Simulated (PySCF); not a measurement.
C$_{2}$H$_{3}$AlS: single-point calculation

C$_{2}$H$_{3}$AlS, computed with RHF-CCSD(T), frozen core/def2-TZVPP, density fitting (PySCF 2.14.0).

The geometry comes from this level: PBE0-D4/def2-TZVP.

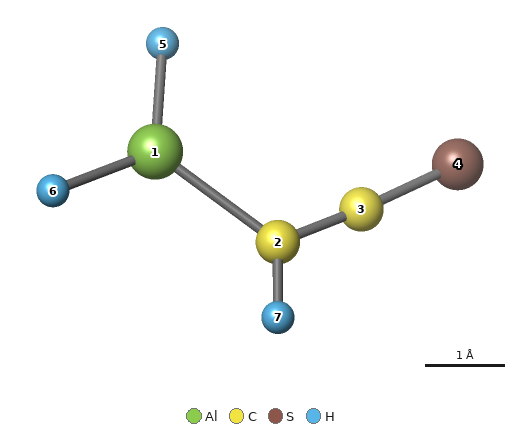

Fig. 1: The structure (ball-and-stick view, seen at a tilt; atoms are numbered from 1 in the order of the input). Sticks mark near contacts. Bond lengths as drawn: Al–C 1.93 Å, Al–H 1.58 Å, C–C 1.30 Å, C–H 1.09 Å and C–S 1.55 Å.

### The input
```python
import json, numpy as np
from pyscf import gto, scf, dft, mp, cc
EV, BOHR = 27.211386245988, 0.529177210903
mol = gto.M(atom="""
Al -0.407332 1.217628 0.103479
C 0.602346 -0.407912 0.352442
C 0.259654 -1.436079 -0.366291
S -0.213402 -2.614263 -1.261652
H -1.585570 1.215310 -0.949096
H 0.000691 2.475939 0.972544
H 1.423914 -0.472727 1.060031
""", basis="def2-tzvpp", charge=0, spin=0, max_memory=4335, verbose=0)
def mean_field(mol, dm=None):
    mf = scf.RHF(mol).density_fit()
    mf.conv_tol = 1e-9
    mf.kernel(dm0=dm)
    if not mf.converged: mf = mf.newton().run(mf.mo_coeff, mf.mo_occ)
    assert mf.converged
    return mf
def d4(mol):
    return 0.0, np.zeros((7, 3))
def energy_and_gradient(mol, dm=None):
    mf = mean_field(mol, dm); e, g = d4(mol)
    return mf, (mf.e_tot + e) * EV, (mf.nuc_grad_method().kernel()[:7] + g) * EV / BOHR
out = {}
mf = mean_field(mol); frozen = 12
print(f"Hartree-Fock energy {mf.e_tot * EV:.6f} eV")
m2 = mp.MP2(mf, frozen=frozen or None).run()
out.update(reference=mf.e_tot * EV, same_spin=m2.e_corr_ss * EV, opposite_spin=m2.e_corr_os * EV, energy=m2.e_tot * EV, converged=True, frozen=frozen)
print(f"MP2 correlation {m2.e_corr * EV:.6f} eV")
c = cc.CCSD(mf, frozen=frozen or None); c.conv_tol = 1e-7; c.max_cycle = 80; eris = c.ao2mo(); c.kernel(eris=eris); t = c.ccsd_t(eris=eris)
t1 = c.t1 if isinstance(c.t1, tuple) else (c.t1, c.t1); t2 = c.t2 if isinstance(c.t2, tuple) else (c.t2,)
T1 = np.sqrt(sum((a**2).sum() for a in t1) / 2 / (mol.nelectron - 2 * frozen))
print(f"CCSD correlation {c.e_corr * EV:.6f} eV, (T) {t * EV:.6f} eV, T1 diagnostic {T1:.4f}")
out.update(ccsd=c.e_corr * EV, triples=t * EV, t1=T1, largest_double=max(abs(a).max() for a in t2 if a.size), energy=(c.e_tot + t) * EV, converged=bool(c.converged))
out['triplet_stable'] = bool(mf.stability(internal=False, external=True, return_status=True)[3])
out['s2'] = mf.spin_square()[0]; out['nelec'] = mol.nelec
print(f"Total energy {out['energy']:.6f} eV, <S^2> {out['s2']:.4f}")
json.dump(out, open("out.json", "w"), default=float)
```

Launch command:
```bash
OMP_NUM_THREADS=2 python run.py
```

### Log
```
Hartree-Fock energy -19508.753397 eV
MP2 correlation -15.149176 eV
CCSD correlation -16.030094 eV, (T) -0.897462 eV, T1 diagnostic 0.0175
Total energy -19525.680953 eV, <S^2> 0.0000
```

### Summary

| quantity | value |
| --- | --- |
| outcome | converged |
| total energy | −19525.6810 eV |
| mean-field energy | −19508.7534 eV |
| CCSD correlation | −16.0301 eV |
| (T) correction | −0.8975 eV |
| T1 diagnostic | 0.017 |
| hardware | 2 threads of Intel Xeon, 31 GiB of memory available, shared host |
| wall time | 2.7 min (CPU time 5.1 min) |
| peak memory | 1.7 GiB |
